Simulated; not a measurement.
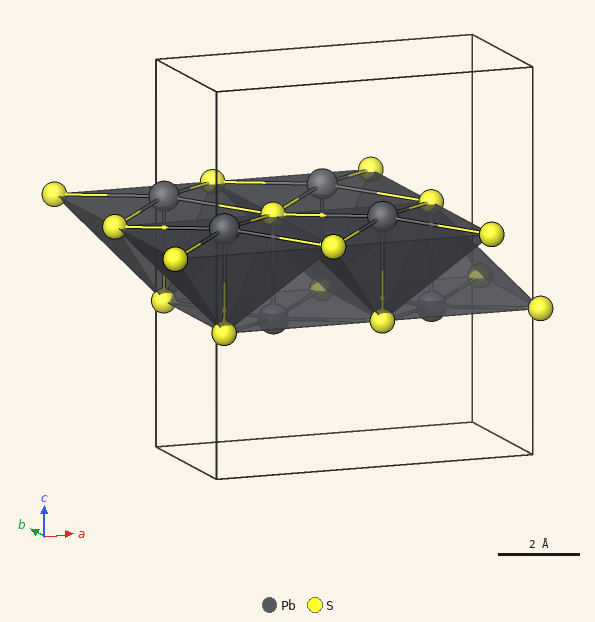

**Figure 1.** The structure (polyhedral view of the 2 × 1 repeat of the cell, with the vacuum cut short, seen slightly off an axis; polyhedra are completed across the faces of the cell).

**Run report: PbS, Wannier-function calculation**

- system: PbS (slab, 4 atoms in the cell)
- method: maximally localised Wannier functions of PBE with spin-orbit coupling bands, plane waves, PAW

The run did not end well. The geometry comes from this level: r2SCAN. It belongs to a series of runs on one base structure; here: anion s p.

Input:
```yaml
crystal:
  lattice:
    - [4.2169524695, 0.0, 0.0]
    - [0.0, 4.2158818246, 0.0]
    - [0.0, 0.0, 28.8670375036]
  atoms:
    - { symbol: Pb, position: [0.0511198776, 0.0, 0.3786676963] }
    - { symbol: S, position: [0.5488801224, 0.5, 0.3716141911] }
    - { symbol: Pb, position: [0.5511198776, 0.5, 0.2795224625] }
    - { symbol: S, position: [0.0488801224, 0.0, 0.2865759677] }
  periodic: [true, true, false]
kpoints:
  mp_grid: { grid: [6, 6, 1] }
  band_path:
    path: [[0, 0, 0], [0.5, 0, 0], [0.5, 0.5, 0], [0, 0.5, 0], [0, 0, 0]]
    npoints: 10
hamiltonian:
  xc: pbe
scf:
  occupations: { method: fixed }
  n_extra_bands: 6
magnetization:
  noncollinear: true
  spin_orbit: true
output:
  forces: false
  stress: false
  eigenvalues: true
  wannier:
    kmesh: [4, 4, 1]
    projections: [{ species: S, l: s, shell: 3 }, { species: S, l: p, shell: 3 }]
    minimise: true
    write_hr: true
    conv_tol: 1.0e-08
    max_iter: 3000
  write_density: true
  write_potential: true
  elf: true
  volumetric_format: npy
```

Launched with:
```bash
dft run input.yaml --threads 4 --pin off --max-ram 5529MiB --backend cpu --events-out ev --progress --plain --runs-dir out
```

What the program printed:
```
scf.n_extra_bands = 6 over 40 filled bands (N_el = 40.0): the run solves 46 bands
Engine: dft, aarch64-unknown-linux-gnu
Pseudopotentials: kind: paw_fr
Pseudopotential: Pb, paw_fr, valence charge 14, recommended cutoff 420 eV (normal), Pb.paw#standard-fr
Pseudopotential: S, paw_fr, valence charge 6, recommended cutoff 420 eV (normal), S.paw#standard-fr
Functional definition: PBE
  parameter kappa = 0.804
  parameter beta = 0.06672455060314922
  exchange = pbe_x(kappa = kappa, mu = beta*pi^2/3)
  correlation = pbe_c(beta = beta)
non-collinear run that drives no moment, with spin-orbit: no starting moment large enough to seed its density (crystal.atoms[].spin), no starting occupations that ask for one, no magnetisation constraint and no magnetic field, so the semilocal B_xc is pinned to zero
Crystal: 4 atoms, lattice volume = 513.203 Å³
Basis set: ecut = 420 eV, 9933 PW (Γ)
Bands: 46, of which v1, the nominal top of the filled ones, is band 40 counted from 1 (39 counted from 0)
Symmetry: 4 space group operations + 4 with time reversal
Magnetic group: BNS 31.124 (UNI 222), of the structure as read, at distance tolerance 8.0e-5 Å
k-points: 16 of 36 (time reversal used)
Projection manifold: j_resolved (fully-relativistic pseudo-atomic orbitals)
Non-local potential: Pb, projectors of the file, l = 0: 2, l = 1: 4, l = 2: 4, l = 3: 4
Non-local potential: S, projectors of the file, l = 0: 2, l = 1: 4, l = 2: 4
PAW form: soft (Blöchl's): semilocal exchange-correlation on the pseudo side does not see the compensation charge
PAW one-centre angular grid: Pb, 590 points (default); XC on 96 Gauss nodes
PAW one-centre angular grid: S, 110 points (default); XC on 64 Gauss nodes
Initial density: superposition of atomic densities (neutral atoms: chi_scale 0, normalization atom)
Initial wavefunctions: pseudopotential atomic-orbital guess
Functional: x = pbe(κ = 0.804, μ = 0.2195149727645171), c = pbe(β = 0.06672455060314922)
SCF iter   1: F=—  HF=-25697.039450 eV  |F-HF|=—  |Δ(HF+E_count)|=         —  Δρ=1.78e-2  dr2=4.12e0  dr2_m=0.00e0 (ungated)  ethr=3.10e-3  |M|=0.00e0 ∫|m|=0.00e0 μB  |m|>n=0.0e0 m-floor=0.0e0 τ_xc=0.0e0  β_m=0.30  ⟨swp⟩=6.5  Hψ=3830  notcnv=0  defer=32
preconditioner: auto → Resta (q_TF=auto, 1.783 Å⁻¹)  ε∞=1.6  [insulator: Δε(μ)=2.271 eV  Ē_g=13.285 eV  n_scr=52 (ndim 8)  ℏωp=10.4 eV  f_vac=0.735  ε∞_Penn≈1.6  vacuum switching on, ρ_ref=1.3e-2 e/Å³]
spin=Noncollinear: Resta preconditioning applied to the charge; magnetization (m_x, m_y, m_z) channels mix plain (no charge-response kernel on spin).
SCF iter   2: F=—  HF=-25696.002129 eV  |F-HF|=—  |Δ(HF+E_count)|=    1.04e0  Δρ=7.42e-3  dr2=5.09e-1  dr2_m=0.00e0 (ungated)  ethr=3.10e-3  |M|=0.00e0 ∫|m|=0.00e0 μB  |m|>n=0.0e0 m-floor=0.0e0 τ_xc=0.0e0  β_m=0.37  ⟨swp⟩=4.4  Hψ=1379  notcnv=0  defer=32
SCF iter   3: F=—  HF=-25695.895641 eV  |F-HF|=—  |Δ(HF+E_count)|=   1.06e-1  Δρ=3.76e-3  dr2=6.34e-2  dr2_m=0.00e0 (ungated)  ethr=1.27e-3  |M|=0.00e0 ∫|m|=0.00e0 μB  |m|>n=0.0e0 m-floor=0.0e0 τ_xc=0.0e0  β_m=0.61  ⟨swp⟩=4.2  Hψ=1273  notcnv=0  defer=32
SCF iter   4: F=—  HF=-25695.897844 eV  |F-HF|=—  |Δ(HF+E_count)|=   2.20e-3  Δρ=7.58e-4  dr2=4.07e-3  dr2_m=0.00e0 (ungated)  ethr=1.58e-4  |M|=0.00e0 ∫|m|=0.00e0 μB  |m|>n=0.0e0 m-floor=0.0e0 τ_xc=0.0e0  β_m=0.57  ⟨swp⟩=5.1  Hψ=1925  notcnv=0  defer=32
SCF iter   5: F=—  HF=-25695.897526 eV  |F-HF|=—  |Δ(HF+E_count)|=   3.18e-4  Δρ=2.84e-4  dr2=2.88e-4  dr2_m=0.00e0 (ungated)  ethr=1.02e-5  |M|=0.00e0 ∫|m|=0.00e0 μB  |m|>n=0.0e0 m-floor=0.0e0 τ_xc=0.0e0  β_m=0.71  ⟨swp⟩=3.8  Hψ=1403  notcnv=0  defer=32
SCF iter   6: F=—  HF=-25695.897661 eV  |F-HF|=—  |Δ(HF+E_count)|=   1.35e-4  Δρ=8.44e-5  dr2=5.31e-5  dr2_m=0.00e0 (ungated)  ethr=7.20e-7  |M|=0.00e0 ∫|m|=0.00e0 μB  |m|>n=0.0e0 m-floor=0.0e0 τ_xc=0.0e0  β_m=0.71  ⟨swp⟩=3.2  Hψ=1720  notcnv=0  defer=32
SCF iter   7: F=—  HF=-25695.897561 eV  |F-HF|=—  |Δ(HF+E_count)|=   1.00e-4  Δρ=1.61e-5  dr2=1.00e-6  dr2_m=0.00e0 (ungated)  ethr=1.33e-7  |M|=0.00e0 ∫|m|=0.00e0 μB  |m|>n=0.0e0 m-floor=0.0e0 τ_xc=0.0e0  β_m=0.73  ⟨swp⟩=2.8  Hψ=1666  notcnv=0  defer=32
SCF iter   8: F=-25695.897562 eV  HF=-25695.897562 eV  |F-HF|=1.09e-7  |Δ(HF+E_count)|=   8.87e-7  Δρ=4.43e-6  dr2=7.25e-8  dr2_m=0.00e0 (ungated)  ethr=2.50e-10  |M|=0.00e0 ∫|m|=0.00e0 μB  |m|>n=0.0e0 m-floor=0.0e0 τ_xc=0.0e0  ⟨swp⟩=23.3  Hψ=4482  notcnv=0
SCF 1 converged in 8 iterations: F = -25695.897562 eV  dr2 = 7.25e-8
  greatest PAW one-centre occupation: 0.980 electrons in one spin orbital (limit 2), on the Pb atom at site 0 (counted from 0), in its partial waves of l = 2
```

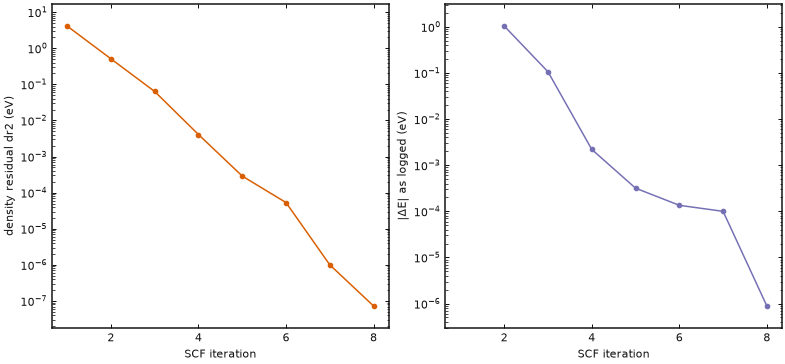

**Figure 2.** Convergence of the self-consistent field: density residual dr2 and size of the energy change against the SCF iteration. The run ended after 8 iterations.

```
NSCF: frozen V_eff on 41 k-points
NSCF: frozen V_eff on 12 k-points
```

Outcome:

```tsv
quantity	value
outcome	stopped at the time limit
hardware	4 threads of Arm Neoverse N1, 98 GiB of memory available, shared host
wall time	3.3 min (CPU time 13 min)
peak memory	2.3 GiB
```

What went wrong:

The run was cut off by its time limit, so the output is incomplete.
